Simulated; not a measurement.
# Ni3P2: one candidate structure

Aim: relax Ni3P2 from this start, A-type sesquioxide type (P-3m1, No. 164), and see where it ends.

Program: an electronic-structure code. Level of theory: DFT PBE, scalar-relativistic, plane waves, PAW. These are calculated values, not measurements.

### Step 1. The structure to begin with

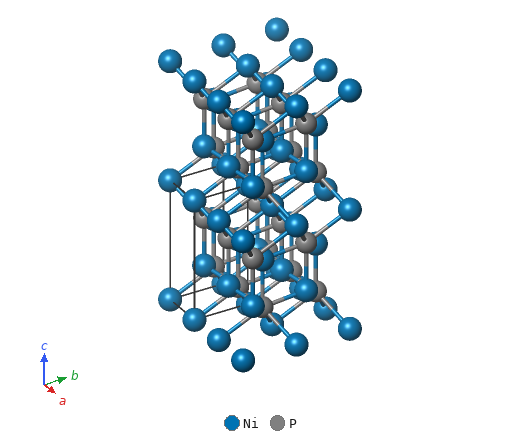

The starting structure, seen slightly off an axis (nickel blue, phosphorus grey). 3×2×2 cells are drawn. Atoms on the faces are drawn again on the opposite ones.

As a file:

```cif
data_structure
_symmetry_space_group_name_H-M 'P-3m1'
_symmetry_Int_Tables_number 164
_cell_length_a 3.5879
_cell_length_b 3.5879
_cell_length_c 5.5822
_cell_angle_alpha 90.000
_cell_angle_beta 90.000
_cell_angle_gamma 120.000
_cell_volume 62.23
loop_
_atom_site_label
_atom_site_type_symbol
_atom_site_symmetry_multiplicity
_atom_site_Wyckoff_symbol
_atom_site_fract_x
_atom_site_fract_y
_atom_site_fract_z
_atom_site_occupancy
Ni1 Ni 1 a 0.00000 0.00000 0.00000 1
Ni2 Ni 2 d 0.33333 0.66667 0.64500 1
P1 P 2 d 0.33333 0.66667 0.24500 1
```

### Step 2. Quick check of gap, pressure and forces

File input.yaml:

```yaml
crystal:
  lattice:
    - [3.5878838807, 0.0, 0.0]
    - [-1.7939419404, 3.1071985865, 0.0]
    - [0.0, 0.0, 5.5821645149]
  atoms:
    - { symbol: Ni, position: [0.0, 0.0, 0.0], spin: 2.0 }
    - { symbol: Ni, position: [0.3333333333, 0.6666666667, 0.645], spin: 2.0 }
    - { symbol: Ni, position: [0.6666666667, 0.3333333333, 0.355], spin: 2.0 }
    - { symbol: P, position: [0.3333333333, 0.6666666667, 0.245] }
    - { symbol: P, position: [0.6666666667, 0.3333333333, 0.755] }
basis:
  ecutwfc: 420
kpoints:
  mp_grid: { grid: [6, 6, 4] }
hamiltonian:
  xc: pbe
scf:
  occupations: { method: gaussian, width: 0.1 }
  lower_state_search: "off"
output:
  forces: true
  stress: true
  eigenvalues: true
  populations: true
magnetization:
  spin_polarized: true
```

Command:

```sh
> dft run input.yaml --threads 1 --pin off --max-ram 2560MiB --backend cpu --events-out ev --progress --plain --runs-dir out
```

Standard output (excerpt; [...] marks lines left out):

```text
[...]
SCF converged after 19 iterations
Magnetization: 0.0000 μB (32.0000 up, 32.0000 down)
Absolute magnetization: 0.0000 μB (∫|ρ↑−ρ↓|, with the PAW one-centre terms)
Spin contamination: 0.0000 ħ² per cell (⟨S²⟩ above its minimum at these occupations)
Per-site moments (μB) at R_I (Å): [(5.419377807464117e-6, 1.0239129891343282), (5.240670096835456e-7, 0.8912303811841495), (5.240670094860581e-7, 0.8912303811841495), (4.968289229219151e-7, 0.8912303811841495), (4.968289224934929e-7, 0.8912303811841495)]
Free energy (F): -19032.178591 eV
[...]
E sigma→0 (E₀):  -19032.172264 eV
Entropy (-TS):   -0.012653 eV (-2.531 meV/atom)
Fermi energy:    14.814949 eV
[...]
  atom   2  Ni     0.00000000     0.00000000     0.14057901
  atom   3  Ni    -0.00000000    -0.00000000    -0.14057901
  atom   4  P     -0.00000000     0.00000000    -0.85348867
  atom   5  P      0.00000000    -0.00000000     0.85348867
[...]
--- Stress (GPa, compression-positive) ---
        6.902417      -0.000000      -0.000000
       -0.000000       6.902417      -0.000000
       -0.000000      -0.000000      -1.343343
  P = ⅓ Tr σ = 4.1538 GPa (41.538 kbar)
--- Band table (eV; the first three rows and the last of 48) ---
[...]
--- Löwdin populations: 5 sites ---
  site symbol       q [e]    m [muB]
     0     Ni     17.4691     0.0000
     1     Ni     17.5203     0.0000
     2     Ni     17.5203     0.0000
     3      P      5.3713     0.0000
     4      P      5.3713     0.0000
  spilling = 0.011684 (of n_electrons = 64.000000)
```

Wall time 15 s (1 thread of Arm Neoverse V1, shared host); peak memory 0.38 GiB.

Site by site:

```
atom  Löwdin electrons
 Ni1             17.47
 Ni2             17.52
 Ni3             17.52
  P4              5.37
  P5              5.37
```

The Löwdin counts miss 0.75 of the 64 electrons, which the atomic orbitals do not span, so they are no charges.

The probe gives pressure 4.2 GPa, largest force 0.85 eV/Å, gap on this mesh none (metal). With stress or forces this large, a rough relaxation on a coarse mesh goes ahead of the careful one.

(Part 1 of 3 ends here.)
